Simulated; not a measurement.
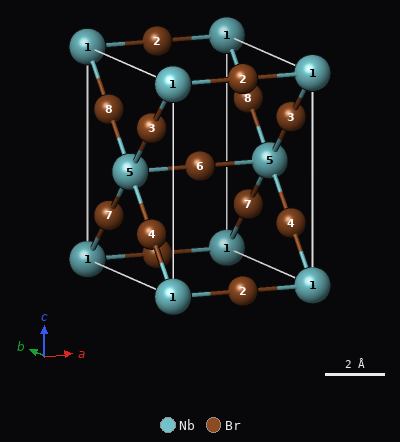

**Figure 1.** The input geometry (ball-and-stick view of the reduced cell, seen slightly off an axis; atoms are numbered from 1 in the order of the input). An atom can appear more than once, as a periodic image. Near neighbours in the periodic cell (some may lie outside the picture): Nb has 6 Br at 2.60 to 2.62 Å; Br has 2 Nb at 2.60 to 2.62 Å.

Single-point calculation of NbBr₃ (part 1 of 2)

- system: NbBr₃ (P4/mmm, 8 atoms in the cell)
- method: DFT, r2SCAN, dispersion d4, plane waves, PAW, spin-polarised

The structure was built on a prototype by a generator; it need not be a known phase. Figures and captions count atoms from 1; the log counts them from 0 in places.

**Input**
```yaml
crystal:
  lattice:
    - [5.1966798028, 0.0, 0.0]
    - [0.0, 5.23735797695, 5.23735797685]
    - [0.0, 9.999964627421e-11, 10.4747159538]
  atoms:
    - { symbol: Nb, position: [0.0, 0.0, 0.0], spin: 2.0 }
    - { symbol: Br, position: [0.5, 0.0, 0.0] }
    - { symbol: Br, position: [0.0, 0.0, 0.2499999511] }
    - { symbol: Br, position: [0.0, 0.4999999022, 0.7500000489] }
    - { symbol: Nb, position: [0.0, 0.0, 0.5], spin: -2.0 }
    - { symbol: Br, position: [0.5, 0.0, 0.5] }
    - { symbol: Br, position: [0.0, 0.0, 0.7500000489] }
    - { symbol: Br, position: [0.0, 0.5000000978, 0.2499999511] }
basis:
  ecutwfc: 420
  ecutrho_ratio: 4
kpoints:
  mp_grid: { grid: [6, 6, 3], shift: [0.5, 0.5, 0.5] }
hamiltonian:
  xc: r2scan
  dispersion: d4
scf:
  occupations: { method: gaussian, width: 0.05 }
output:
  forces: true
  stress: true
  write_density: true
  write_potential: true
  elf: true
  volumetric_format: npy
magnetization:
  spin_polarized: true
```

Launch command:
```bash
dft run input.yaml --threads 2 --pin off --max-ram 2662MiB --backend cpu --events-out ev --progress --plain --runs-dir out
```

**What the program printed**
```
Warning: basis.ecutwfc = 420 eV is below the records' recommended 500 eV, and the density's cutoff is lower with it unless basis.ecutrho_ratio is high enough to keep the records' density cutoff: compare with a run at a higher cutoff
Warning: basis.ecutrho_ratio = 4 (ecutrho = 1680 eV) is below the records' recommended 2000 eV
Warning: crystal.symmetry: narrowed to the stabiliser of the k-point mesh — unitary ops 16 → 8; excluded 8 operations that carry a point of the 6×6×3 mesh (shift [0.5, 0.5, 0.5]) off the mesh (the run samples exactly the mesh kpoints.mp_grid names, as under crystal.symmetry.detect: false, and its converged state has the mesh's symmetry, not the crystal's; ε∞, the Born charges and the force constants of a linear response (`dielectric:` by the response, `phonons.method: dfpt`) are averaged over those of the crystal's operations that the state keeps within a tolerance, where `mesh_tensors`, `unaveraged_element` or `gamma_mean_max_change_ev_ang2` stands beside them; a row that `dielectric.field_direction` solves alone is averaged likewise, with nothing beside; a Γ-centred mesh of equal divisions is mapped onto itself by every operation and keeps the whole group, as does a half-shifted one under kpoints.further_shifts: images)
Engine: dft, aarch64-unknown-linux-gnu
Pseudopotentials: kind: paw
Pseudopotential: Nb, paw, valence charge 13, recommended cutoff 500 eV (meta_gga), Nb.paw
Pseudopotential: Br, paw, valence charge 7, recommended cutoff 500 eV (meta_gga), Br.paw
Functional definition: r2SCAN
  parameter k0 = 0.174
  parameter k1 = 0.065
  parameter a1 = 4.9479
  exchange = r2scan_x(k0 = k0, k1 = k1, a1 = a1)
  correlation = r2scan_c
Crystal: 8 atoms, lattice volume = 285.089 Å³
Basis set: ecut = 420 eV, 5593 PW (Γ), exchange–correlation on 144×200×288 points (64 copies of the dense FFT grid, shifted against one another)
Bands: 44, of which v1, the nominal top of the filled ones, is band 34 counted from 1 (33 counted from 0)
Symmetry: 8 space group operations
k-points: 18 of 108
Non-local potential: Nb, projectors of the file, l = 0: 3, l = 1: 2, l = 2: 2, l = 3: 1
Non-local potential: Br, projectors of the file, l = 0: 2, l = 1: 2, l = 2: 2
PAW form: soft (Blöchl's): semilocal exchange-correlation on the pseudo side does not see the compensation charge
PAW frozen core: Nb, regenerated for the run's functional (the file was generated under x = pbe(κ = 0.804, μ = 0.2195149727645171), c = pbe(β = 0.06672455060314922))
PAW frozen core: Br, regenerated for the run's functional (the file was generated under x = pbe(κ = 0.804, μ = 0.2195149727645171), c = pbe(β = 0.06672455060314922))
PAW one-centre angular grid: Nb, 590 points (default); XC on 160 Gauss nodes
PAW one-centre angular grid: Br, 302 points (default); XC on 160 Gauss nodes
Initial density: superposition of atomic densities (chi_scale 0.1, normalization cell, long waves kept (reshape's long-wave potential 0.01 eV rms))
Starting moments: Σ|m| = 4 μB on 2 of 8 sites
Initial wavefunctions: pseudopotential atomic-orbital guess
Functional: x = r2scan, c = r2scan; τ floored in thin density (d = 2e-4 eV/Å³)
WARN: the translation (0, 0, 0.5) carries every atom to within crystal.symmetry.tolerance of an atom of its element with the starting moment reversed, but both spin channels are solved: site 3 translated lies 2.19e-7 (fractional; 1.02e-6 Å) from site 7 (counted from 0 in this solve's list of atoms, which can differ from the deck's where the deck declares a space group, asks for a supercell or sets defects), and one channel is solved only where every such distance is under 5.68e-14 (fractional). A two-channel solve makes about twice the Hamiltonian applications of a one-channel solve. Where the deck types every atom, coordinates typed digit for digit as the partner's plus the translation, between 0 and 1 (0.2553 and 0.7553), lie under that distance; relaxed ones, or ones converted from Cartesian, may not. crystal.symmetry.spin_inversion_symmetry: false solves both channels without this notice (see the input reference for what else it changes)
iter 1 solved again at ethr=8.12e-4 eV; its pass at ethr=3.10e-3 eV (dr2=5.52e-1 eV) is discarded
SCF iter   1: F=—  HF=-25890.702238 eV  |F-HF|=—  |Δ(HF+E_count)|=         —  Δρ=1.08e-2 (↑1.08e-2 ↓1.08e-2)  dr2=5.15e-1  dr2_τ=2.49e-2  dr2_m=1.28e-1  M=0.000 μB ∫|m|=3.626 μB  β_m=0.30  ethr=8.12e-4  ⟨swp⟩=3.1  Hψ=10324  notcnv=0
Mixer restart at iter 1: flushing history
preconditioner: auto → Resta (q_TF=auto, 2.149 Å⁻¹)  ε∞=4.0  [insulator: Δε(μ)=0.129 eV  Ē_g=9.158 eV  σ=0.050 eV  W_gap=0.93  n_scr=46 (ndim 8)  ℏωp=15.9 eV  f_vac=0.181  D(μ)=1.26/eV (n_scr^D=4)  ε∞_Penn≈4.0]
spin=Collinear: Resta preconditioning applied to the charge; magnetization (m = ρ↑ − ρ↓) channel mixes plain (no charge-response kernel on spin).
SCF iter   2: F=—  HF=-25890.870555 eV  |F-HF|=—  |Δ(HF+E_count)|=   1.68e-1  Δρ=8.23e-3 (↑8.23e-3 ↓8.23e-3)  dr2=2.83e-1  dr2_τ=4.66e-3  dr2_m=7.36e-2  M=-0.000 μB ∫|m|=3.700 μB  β_m=0.30  ethr=7.57e-4  ⟨swp⟩=3.0  Hψ=2777  notcnv=0  κ⁻¹=1.0e0(r=1)
SCF iter   3: F=—  HF=-25891.217624 eV  |F-HF|=—  |Δ(HF+E_count)|=         —  Δρ=3.73e-3 (↑3.73e-3 ↓3.73e-3)  dr2=4.40e-2  dr2_τ=3.34e-3  dr2_m=1.76e-2  M=-0.000 μB ∫|m|=3.746 μB  β_m=0.30  ethr=4.16e-4  ⟨swp⟩=2.8  Hψ=3910  notcnv=0  defer=92
Mixer restart at iter 3: flushing history
SCF iter   4: F=—  HF=-25891.248069 eV  |F-HF|=—  |Δ(HF+E_count)|=   3.04e-2  Δρ=2.89e-3 (↑2.89e-3 ↓2.89e-3)  dr2=2.64e-2  dr2_τ=7.59e-4  dr2_m=1.09e-2  M=0.000 μB ∫|m|=3.761 μB  β_m=0.30  ethr=6.47e-5  ⟨swp⟩=1.2  Hψ=1609  notcnv=0  defer=92  κ⁻¹=1.0e0(r=1)
SCF iter   5: F=—  HF=-25891.288272 eV  |F-HF|=—  |Δ(HF+E_count)|=   4.02e-2  Δρ=6.55e-4 (↑6.55e-4 ↓6.55e-4)  dr2=2.27e-3  dr2_τ=2.75e-5  dr2_m=7.54e-4  M=-0.000 μB ∫|m|=3.796 μB  β_m=0.30  ethr=3.88e-5  ⟨swp⟩=2.0  Hψ=3068  notcnv=0  defer=100  κ⁻¹=3.3e-2(r=2)
SCF iter   6: F=—  HF=-25891.290682 eV  |F-HF|=—  |Δ(HF+E_count)|=   2.41e-3  Δρ=2.61e-4 (↑2.61e-4 ↓2.61e-4)  dr2=8.17e-4  dr2_τ=6.14e-6  dr2_m=6.41e-5  M=-0.000 μB ∫|m|=3.805 μB  β_m=0.30  ethr=3.34e-6  ⟨swp⟩=2.0  Hψ=2785  notcnv=0  defer=100  κ⁻¹=2.3e-3(r=3)
SCF iter   7: F=—  HF=-25891.292080 eV  |F-HF|=—  |Δ(HF+E_count)|=   1.40e-3  Δρ=8.05e-5 (↑8.04e-5 ↓8.05e-5)  dr2=1.29e-4  dr2_τ=7.75e-7  dr2_m=5.49e-6  M=0.000 μB ∫|m|=3.803 μB  β_m=0.30  ethr=1.20e-6  ⟨swp⟩=2.0  Hψ=2732  notcnv=0  defer=100  κ⁻¹=3.0e-4(r=4)
SCF iter   8: F=—  HF=-25891.292276 eV  |F-HF|=—  |Δ(HF+E_count)|=   1.96e-4  Δρ=7.56e-5 (↑7.56e-5 ↓7.56e-5)  dr2=4.51e-5  dr2_τ=5.20e-7  dr2_m=8.86e-6  M=-0.000 μB ∫|m|=3.803 μB  β_m=0.30  ethr=1.89e-7  ⟨swp⟩=2.0  Hψ=2048  notcnv=0  defer=100  κ⁻¹=2.3e-4(r=5)
SCF iter   9: F=—  HF=-25891.292428 eV  |F-HF|=—  |Δ(HF+E_count)|=   1.52e-4  Δρ=3.24e-5 (↑3.24e-5 ↓3.23e-5)  dr2=7.18e-6  dr2_τ=8.31e-8  dr2_m=1.70e-6  M=-0.000 μB ∫|m|=3.802 μB  β_m=0.30  ethr=6.63e-8  ⟨swp⟩=2.9  Hψ=2882  notcnv=0  defer=100  κ⁻¹=2.5e-5(r=6)
SCF iter  10: F=—  HF=-25891.292459 eV  |F-HF|=—  |Δ(HF+E_count)|=   3.12e-5  Δρ=1.42e-5 (↑1.42e-5 ↓1.42e-5)  dr2=1.33e-6  dr2_τ=2.04e-8  dr2_m=2.81e-7  M=-0.000 μB ∫|m|=3.802 μB  β_m=0.30  ethr=1.06e-8  ⟨swp⟩=2.0  Hψ=2798  notcnv=0  defer=100  κ⁻¹=1.1e-5(r=7)
SCF iter  11: F=—  HF=-25891.292467 eV  |F-HF|=—  |Δ(HF+E_count)|=   8.07e-6  Δρ=8.18e-6 (↑8.17e-6 ↓8.18e-6)  dr2=3.43e-7  dr2_τ=5.24e-9  dr2_m=7.71e-8  M=-0.000 μB ∫|m|=3.802 μB  β_m=0.30  ethr=1.96e-9  ⟨swp⟩=2.1  Hψ=2438  notcnv=0  defer=100  κ⁻¹=1.7e-6(r=8)
SCF iter  12: F=—  HF=-25891.292470 eV  |F-HF|=—  |Δ(HF+E_count)|=   2.69e-6  Δρ=1.95e-6 (↑1.94e-6 ↓1.95e-6)  dr2=1.96e-8  dr2_τ=7.89e-10  dr2_m=5.04e-9  M=-0.000 μB ∫|m|=3.802 μB  β_m=0.30  ethr=5.05e-10  ⟨swp⟩=2.0  Hψ=2810  notcnv=0  defer=100  κ⁻¹=2.9e-7(r=8)
SCF iter  13: F=-25891.292470 eV  HF=-25891.292470 eV  |F-HF|=5.39e-8  |Δ(HF+E_count)|=   1.56e-7  Δρ=1.25e-6 (↑1.24e-6 ↓1.25e-6)  dr2=7.56e-9  dr2_τ=2.49e-10  dr2_m=1.25e-9  M=-0.000 μB ∫|m|=3.802 μB  ethr=2.89e-11  ⟨swp⟩=13.4  Hψ=11147  notcnv=0
SCF 1 converged in 13 iterations: F = -25891.292470 eV  dr2 = 7.56e-9
  greatest PAW one-centre occupation: 1.000 electrons in one spin orbital (limit 2), on the Nb atom at site 0 (counted from 0), in its partial waves of l = 0
```

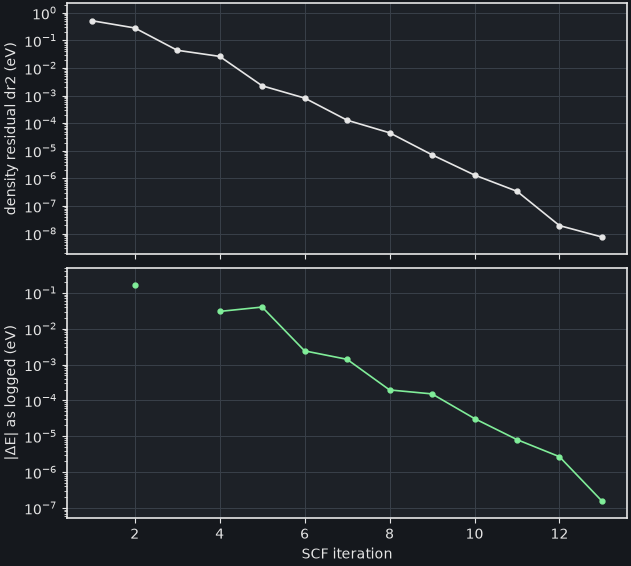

**Figure 2.** Convergence of the self-consistent field: density residual dr2 and size of the energy change against the SCF iteration. The residual falls at every step.

```
WARN: The input density's exchange-correlation potential varies sharply where the density is thin. Do not read a vacuum level from v_tot or v_xc, or from such a field of the output density. On a cell that repeats whose density bears no net charge and no dipole along the vacuum's axis use v_es (v_loc + v_h of the components); under efield.dipole_correction with no amplitude use v_es + v_field, which holds any external_charges[].barrier, or the levels of the report's work_function block, which leave it out; under a non-zero efield.amplitude the vacuum is tilted and has no level; on a cell that repeats and bears such a dipole with no correction it is tilted too, and efield.dipole_correction with no amplitude gives each side of its ramp a level where efield: is served; in a cell that repeats whose density bears a net charge (total_charge, or a fill off its count) it is curved and has none; of a slab under crystal.periodic whose density bears no net charge use v_es, which has a level on each side, short of where the two are joined; of another it falls or rises all the way out and has none; of a slab beside external_charges read slab_vacuum_level instead, which it has where they leave it neutral. The grid or the basis barely resolves most such structure, and the values can differ between equally converged runs; as a rule a tighter scf.convergence.dr2_threshold does not remove it. Where the density itself ripples (under the LDA too) a higher basis.ecutwfc lessens it. The files hold the spikes' plane waves up to the density's cutoff. Files: v_tot and the like, and their columns of v_z.tsv (output.write_potential); v_xc and the like, and their columns of v_comp_z.tsv (output.write_potential_components); where files of the output density stand in their place, no point of their own thin density is over the threshold below, and this is of outcome.potential() and, of a run that writes arrays (npy), the arrays of these names. Measured: with its Gaussian average of σ = 0.25 Å subtracted twice, the exchange-correlation potential is over 0.1 eV at 574 of the grid points where the equally averaged density (valence and model cores) is under 1e-3 e/Å³, and 3.62 eV at the most among them, at an averaged density of 5.1e-4 e/Å³. See output.write_potential in the manual, Limitations
this state was not tested for a lower state beside it, because the mixer in use, unlike msr1, does not test its closes by its own steps (another_mixer; see scf.mixing.algorithm and scf.lower_state_search)
SCF converged after 13 iterations
Magnetization: -0.0000 μB (34.0000 up, 34.0000 down)
Absolute magnetization: 3.8062 μB (∫|ρ↑−ρ↓|, with the PAW one-centre terms)
Spin contamination: 1.6942 ħ² per cell (⟨S²⟩ above its minimum at these occupations)
Per-site moments (μB) at R_I (Å): [(1.2388688439028561, 1.0718152093275), (-0.02228522952116677, 1.0718152093275), (3.009288687283585e-8, 1.0802048714475108), (2.077698967675896e-8, 1.0802048714475108), (-1.2388702073738156, 1.0718152093275), (0.02228528683350865, 1.0718152093275), (3.009288622932178e-8, 1.0802048714475105), (2.0776989674589683e-8, 1.0802048714475108)]
Free energy (F): -25891.292470 eV
Harris-Foulkes:  -25891.292470 eV  (|F-HF|=5.39e-8)
Internal energy: -25891.291265 eV  (E = F + TS)
E sigma→0 (E₀):  -25891.291867 eV
Entropy (-TS):   -0.001205 eV (-0.151 meV/atom)
Fermi energy:    3.429561 eV
--- Per-component energies (eV) ---
  E_band       = -726.279145
  E_kinetic    = 1586.320135
  E_local      = -5210.476568  (includes V_loc(G=0)·N_el)
  E_nonlocal   = 662.126174
  E_hartree    = 1803.345215
  E_xc         = -1840.556260
  E_vxc        = -1153.922347  (∫ρ·V_xc dr)
  E_paw        = -19802.255093  (= ΣΔE_a)
  E_vpaw       = -280.450382  (= ΣTr[D̂ρ^β])
  E_aug_tail   = 0.000018  (compensation charges beyond the density's cutoff)
  E_vtau       = 63.434157  (kinetic-family band-sum trace: ∫τ·v_τ [+ j·A + Jᵃ·Aᵃ] dr)
  E_ewald      = -3087.857478
  E_disp       = -0.603385  (pairwise vdW)
  E_core_change = -1.334024  (= ΣΔE_core)
  E_smearing   = -0.001205  (= −TS)
  E_closure    = 0.000000  (closes the sum)
  Σ components = -25891.292470   (vs F -25891.292470, Δ=0.00e0)
--- Forces (eV/Å), atoms counted from 1 ---
  atom   1  Nb    -0.00000000     0.00000000     0.00000000
  atom   2  Br     0.00000000     0.00000000     0.00000000
  atom   3  Br     0.00000000     0.00000000     0.00000772
  atom   4  Br     0.00000000     0.00000768    -0.00000000
  atom   5  Nb     0.00000000    -0.00000000     0.00000000
  atom   6  Br    -0.00000000     0.00000000     0.00000000
  atom   7  Br     0.00000000    -0.00000000    -0.00000772
  atom   8  Br     0.00000000    -0.00000768     0.00000000
  max |Σ_I F_I| component: 1.69e-21 eV/Å
--- Stress (GPa, compression-positive) ---
       -0.426888      -0.000000       0.000000
        0.000000      -0.426987       0.000000
        0.000000       0.000000      -0.283327
  P = ⅓ Tr σ = -0.3791 GPa (-3.791 kbar)
--- Band table (eV; the first three rows and the last of 36) ---
  k-point 0 ↑: bands = ["-54.8140", "-53.6611", "-30.2871", "-30.2670", "-30.2665", "-28.9196", "-28.9109", "-28.9102", "-13.0149", "-12.7159", "-12.4433", "-12.3521", "-12.3209", "-12.3162", "-2.7998", "-2.0292", "-1.4880", "-1.4093", "-1.3484", "-1.2878", "-1.0302", "-0.4354", "-0.3703", "0.4181", "0.4329", "0.5318", "0.6037", "0.7573", "0.7959", "0.8476", "0.8623", "1.5752", "2.7396", "2.8047", "2.8141", "4.3798", "4.5357", "4.9169", "4.9706", "5.2240", "5.3596", "7.7137", "8.0756", "8.5238"]
  k-point 1 ↑: bands = ["-54.8140", "-53.6610", "-30.2871", "-30.2670", "-30.2665", "-28.9196", "-28.9109", "-28.9102", "-12.8967", "-12.8131", "-12.4185", "-12.3845", "-12.3368", "-12.3305", "-2.3045", "-1.9405", "-1.7065", "-1.5022", "-1.3397", "-1.2261", "-0.8157", "-0.2753", "-0.2506", "-0.0827", "0.0784", "0.2595", "0.5060", "0.5937", "0.6419", "0.7459", "0.9395", "1.1614", "2.9287", "3.0210", "3.3352", "4.5973", "4.7787", "4.8171", "5.0925", "5.2429", "5.7568", "6.7657", "8.6923", "9.1112"]
  k-point 2 ↑: bands = ["-54.8140", "-53.6611", "-30.2871", "-30.2670", "-30.2665", "-28.9196", "-28.9109", "-28.9102", "-12.9706", "-12.7496", "-12.4344", "-12.3549", "-12.3483", "-12.3140", "-2.6126", "-1.9139", "-1.6417", "-1.4204", "-1.3639", "-1.1295", "-1.1156", "-0.3804", "-0.2286", "0.2414", "0.3043", "0.4295", "0.5279", "0.5450", "0.7267", "0.7979", "0.8435", "1.4072", "2.8050", "2.9380", "3.0924", "4.5061", "4.8040", "4.8997", "4.9678", "5.2387", "5.2939", "7.7253", "8.1174", "8.4115"]
  k-point 17 ↓: bands = ["-54.8140", "-53.6610", "-30.2929", "-30.2668", "-30.2663", "-28.9272", "-28.9107", "-28.9100", "-12.6103", "-12.5737", "-12.4538", "-12.4320", "-12.3202", "-12.3120", "-2.9274", "-2.7632", "-2.1248", "-2.0530", "-1.3884", "-1.3485", "-0.9371", "-0.8541", "-0.4326", "-0.3925", "-0.2173", "-0.0372", "0.3045", "0.3094", "0.5119", "0.5211", "1.4963", "1.5330", "3.6504", "3.7909", "3.7972", "4.8139", "5.1051", "5.3755", "5.6654", "5.6927", "8.3105", "8.6429", "9.8552", "10.0583"]
```

Run time: the run behind this (8 atoms in its input) needed 46 s of wall time on 2 threads of Arm Neoverse V2, with a peak memory of 1.3 GiB. The host was shared, and the program was a development build.
